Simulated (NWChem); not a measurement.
# PBE0-D2/6-311G(d) (esp resp) run of H2Se (SeH2)

What is the energy difference between two shapes of H2Se (SeH2) at PBE0-D2/6-311G* (esp resp)? 

The results are computed with NWChem 7.3.0.

## Step 1: The structure to begin with

H2Se: 3 atoms, total charge 0, spin state singlet. SMILES: `[H][Se][H]`. The shape comes from GFN2-xTB, which is rough for such elements, and wasn't checked as a minimum.

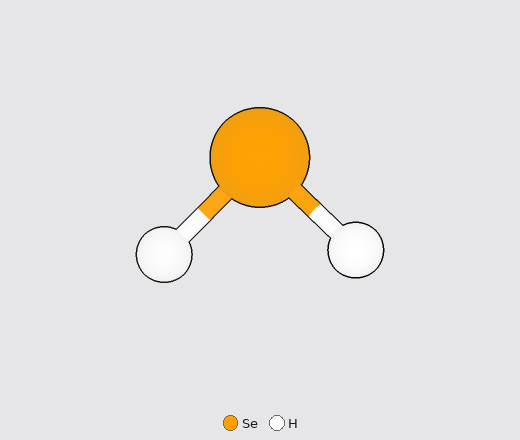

The structure, seen from a chosen angle (selenium orange, hydrogen white).

## Step 2: The energy at PBE0-D2/6-311G(d) (esp resp)

File h2se.nw:

```
start h2se
title "H2Se PBE0"
memory total 2200 mb

geometry units angstroms
  zmatrix
    Se
    H 1 1.436442
    H 1 1.43858 2 91.32998
  end
end

basis "ao basis" spherical
  Se library 6-311G*
  H library 6-311G*
end

dft
  xc pbe0
  disp vdw 2
  grid medium
  iterations 200
end

esp
  restrain
  range 0.4
  spacing 0.035
  recalculate
end

task dft energy
task esp
```

Started as:

```console
$ nwchem h2se.nw > h2se.out
```

The program printed, shortened:

```text
[...]
 Group name             Cs
[...]
          Wavefunction type:  closed shell.
          No. of atoms     :     3
          No. of electrons :    36
[...]
          Charge           :     0
          Spin multiplicity:     1
[...]
          AO basis - number of functions:    50
[...]
              XC Information
              --------------
                         PBE0 Method XC Functional
                     Hartree-Fock (Exact) Exchange  0.250
          PerdewBurkeErnzerhof Exchange Functional  0.750
            Perdew 1991 LDA Correlation Functional  1.000 local
           PerdewBurkeErnz. Correlation Functional  1.000 non-local
[...]
 d= 0,ls=0.0,diis     1  -2402.3945959678 -2.43D+03  7.18D-03  2.48D+00     0.5
[...]
 d= 0,ls=0.0,diis     7  -2402.4168032978 -5.46D-08  1.94D-06  3.80D-09     2.0
         Total DFT energy =    -2402.416803297753
      One electron energy =    -3395.113637533021
           Coulomb energy =     1055.013917893573
    Exchange-Corr. energy =      -87.606349713935
 Nuclear repulsion energy =       25.289538109522
    Dispersion correction =       -0.000272053892
[...]
 Dipole moment                                  0.465792    0.465412    0.465412
 Quadrupole moment Qxx                         -0.925129   -0.924373   -0.924373
                   Qyy                          1.851371    1.849858    1.849858
                   Qzz                         -0.926242   -0.925485   -0.925485
[...]
```

Wall time 4.8 s (1 thread of Intel Xeon at 2.60GHz (Ice Lake), shared host); peak memory 0.1 GiB.

## Step 3: The distorted shape, same level

File h2se.nw:

```
start h2se
title "H2Se PBE0"
memory total 2200 mb

geometry units bohr noautoz
  Se -0.00798787  0.00812771 -1.27248866
  H   1.91807013  0.03064380  0.73736735
  H  -1.89445989  0.06028226  0.59897893
end

basis "ao basis" spherical
  * library 6-311G*
end

dft
  xc pbe0
  mult 1
  disp vdw 2
  grid medium
  iterations 200
  noprint "final vectors analysis"
end

esp
  restrain
  range 0.4
  spacing 0.035
  recalculate
end

task dft energy
task esp
```

Started as:

```console
$ nwchem h2se.nw > h2se.out
```

The program printed, shortened:

```text
[...]
 Group name             Cs
[...]
          Wavefunction type:  closed shell.
          No. of atoms     :     3
          No. of electrons :    36
[...]
          Charge           :     0
          Spin multiplicity:     1
[...]
          AO basis - number of functions:    50
[...]
              XC Information
              --------------
                         PBE0 Method XC Functional
                     Hartree-Fock (Exact) Exchange  0.250
          PerdewBurkeErnzerhof Exchange Functional  0.750
            Perdew 1991 LDA Correlation Functional  1.000 local
           PerdewBurkeErnz. Correlation Functional  1.000 non-local
[...]
 d= 0,ls=0.0,diis     1  -2402.3935659085 -2.43D+03  7.20D-03  2.48D+00     0.5
[...]
 d= 0,ls=0.0,diis     7  -2402.4157547578 -5.91D-08  2.06D-06  4.24D-09     1.9
         Total DFT energy =    -2402.415754757784
      One electron energy =    -3395.065216988757
           Coulomb energy =     1054.987352278429
    Exchange-Corr. energy =      -87.605664186466
 Nuclear repulsion energy =       25.268034742662
    Dispersion correction =       -0.000260603652
[...]
 Dipole moment                                  0.456258    0.455885    0.455885
 Quadrupole moment Qxx                          0.500788    0.500371    0.500371
                   Qyy                          0.353884    0.353602    0.353602
                   Qzz                         -0.854672   -0.853973   -0.853973
[...]
```

Run time: 4.8 s. Hardware: 1 thread of Intel Xeon at 2.60GHz (Ice Lake), shared host; peak memory 0.11 GiB.

## Step 4: Results

Level: PBE0-D2/6-311G* (esp resp).

| quantity | value |
| --- | --- |
| first shape: total energy | -2402.41680 Eh |
| first shape: dipole moment | 0.94 D |
| first shape: HOMO energy | -7.04 eV |
| first shape: LUMO energy | 0.24 eV |
| first shape: HOMO–LUMO gap | 7.27 eV |
| first shape: dispersion energy | -0.71 kJ/mol |
| distorted shape: total energy | -2402.41575 Eh |
| distorted shape: dipole moment | 0.93 D |
| distorted shape: dispersion energy | -0.68 kJ/mol |
| energy change with the atoms displaced | 0.029 eV |

**Reading.** With the atoms displaced the energy rises by 0.03 eV (2.8 kJ/mol). The first shape isn't relaxed at this level, so the change isn't measured from a minimum.
